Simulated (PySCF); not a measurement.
**UPBE0/def2-TZVP run of C2H6B (SMILES [BH]CC)**

What is the vertical ionisation energy of C2H6B at UPBE0/def2-TZVP? Input form: a Python script.

The calculation is run with PySCF 2.14.0.

**1. Starting point**

The species is C2H6B (9 atoms), meant as a doublet with charge 0. SMILES: `[BH]CC`. Geometry: relaxed at PBE0-D4/def2-TZVP. This is one conformer, not always the lowest.

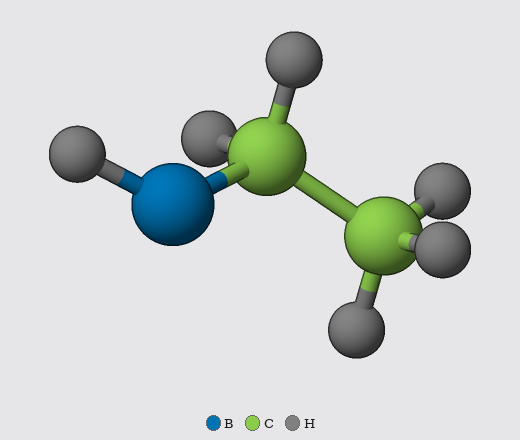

The structure, seen from a chosen angle (boron blue, carbon green, hydrogen grey).

**2. A single-point energy at UPBE0/def2-TZVP**

Contents of run.py:

```python
from pyscf import gto, dft

molecule = gto.M(
    atom='''
B   -1.415300   0.517300  -0.623600
C    0.077500   0.346900  -0.300600
C    0.504700  -0.731500   0.688600
H   -1.915600   1.307200  -1.370300
H    0.580700   0.211000  -1.273200
H    0.428600   1.341200   0.024500
H    1.588300  -0.746200   0.828800
H    0.197300  -1.721000   0.344100
H    0.042200  -0.571000   1.664600
''',
    basis='def2-tzvp',
    spin=1,
    max_memory=1860,
    charge=0,
    verbose=3,
)

ks = dft.UKS(molecule, xc='pbe0')
ks.grids.level = 4
ks.conv_tol = 1e-10
ks.kernel()
if not ks.converged:
    ks = ks.newton().run(ks.mo_coeff, ks.mo_occ)

energy = ks.e_tot
print('E(%s) = %.9f' % ('PBE0', energy))
```

Started as:

```console
$ OMP_NUM_THREADS=1 python run.py
```

The program printed:

```text
converged SCF energy = -104.473570518258  <S^2> = 0.75204558  2S+1 = 2.0020445
E(PBE0) = -104.473570518
```

Run time: 39 s. Hardware: 1 thread of Arm Neoverse V1, shared host; peak memory 0.75 GiB.

**3. The singlet cation**

Contents of job.py:

```python
from pyscf import gto, dft

mol = gto.M(
    atom='''
B     -2.674529     0.977555    -1.178433
C      0.146454     0.655546    -0.568052
C      0.953745    -1.382335     1.301265
H     -3.619959     2.470250    -2.589492
H      1.097364     0.398732    -2.405999
H      0.809937     2.534501     0.046298
H      3.001452    -1.410114     1.566205
H      0.372843    -3.252219     0.650255
H      0.079746    -1.079034     3.145638
''',
    spin=0,
    charge=1,
    verbose=3,
    basis='def2-tzvp',
    unit='bohr',
    max_memory=1860,
)

mf = dft.RKS(mol, xc='pbe0')
mf.grids.level = 4
mf.conv_tol = 1e-10
mf.kernel()
if not mf.converged:
    mf = mf.newton().run(mf.mo_coeff, mf.mo_occ)

etot = mf.e_tot
print(f'total energy: {etot:.8f} hartree')
```

Started as:

```console
$ OMP_NUM_THREADS=1 python job.py
```

The program printed:

```text
converged SCF energy = -104.182065700257
total energy: -104.18206570 hartree
```

Run time: 20 s. Hardware: 1 thread of Arm Neoverse V1, shared host; peak memory 0.73 GiB.

**4. Summary of results**

Level: UPBE0/def2-TZVP.

| quantity | value |
| --- | --- |
| doublet C2H6B: total energy | -104.47357 Eh |
| doublet C2H6B: dipole moment | 1.21 D |
| doublet C2H6B: HOMO energy (highest over α and β) | -5.44 eV |
| doublet C2H6B: LUMO energy (lowest over α and β) | -1.52 eV |
| doublet C2H6B: ⟨S²⟩ | 0.752 |
| singlet cation: total energy | -104.18207 Eh |
| singlet cation: HOMO energy | -15.44 eV |
| singlet cation: LUMO energy | -10.13 eV |
| singlet cation: HOMO–LUMO gap | 5.31 eV |
| vertical ionisation energy (to the singlet cation) | 7.932 eV |

What this shows: Removing an electron at fixed nuclei costs 7.93 eV (183 kcal/mol). Only the singlet of the ionised species was computed; a triplet could lie lower. Mulliken charges (doublet C2H6B) run from -0.33 on C3 to +0.13 on H5; they depend strongly on the basis.
